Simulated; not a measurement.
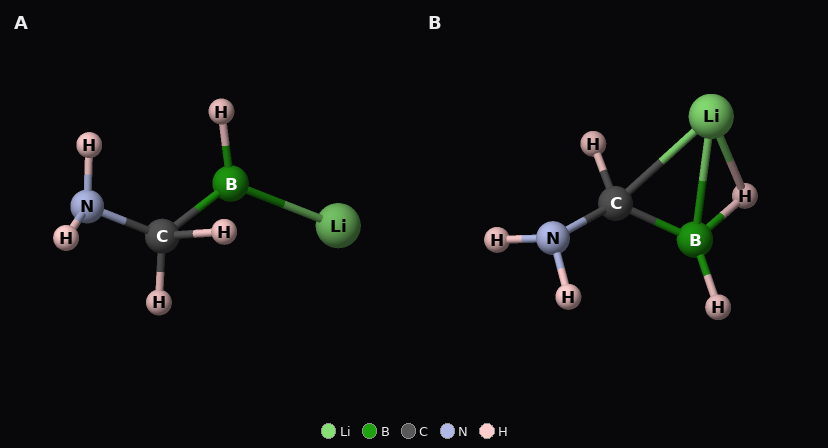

2 stationary structures of one formula. Geometries: PBE0-D4/def2-TZVP. Electronic energies: RHF-CCSD(T) (frozen core)/def2-TZVPP, without zero-point energy. No frequency run is at hand to confirm each as a minimum. Each is one conformer, not always the lowest.

### Rank them by energy, lowest first.

B is lowest; A lies 1.725 eV above it.

Give E(B) − E(A) in eV at these levels too: r2SCAN-D4/def2-TZVPP; PBE0-D4/def2-TZVPP; ωB97M-V/def2-TZVPP; PBE-D4/def2-TZVPP; PBE0-D4/def2-TZVP; B3LYP-D4/def2-TZVPP; RHF-CCSD(T) (frozen core)/def2-TZVPP.

```tsv
level	E(B) − E(A) (eV)
r2SCAN-D4/def2-TZVPP	−1.736
PBE0-D4/def2-TZVPP	−1.663
ωB97M-V/def2-TZVPP	−1.664
PBE-D4/def2-TZVPP	−1.672
PBE0-D4/def2-TZVP	−1.648
B3LYP-D4/def2-TZVPP	−1.736
RHF-CCSD(T) (frozen core)/def2-TZVPP	−1.725
```

Time and hardware: 14 timed runs behind this (inputs of 9 atoms) took 1.9 to 74 s of wall time each (median 4.2 s), on 2 threads of Arm Neoverse V1. The hosts were shared, and the program was a development build.
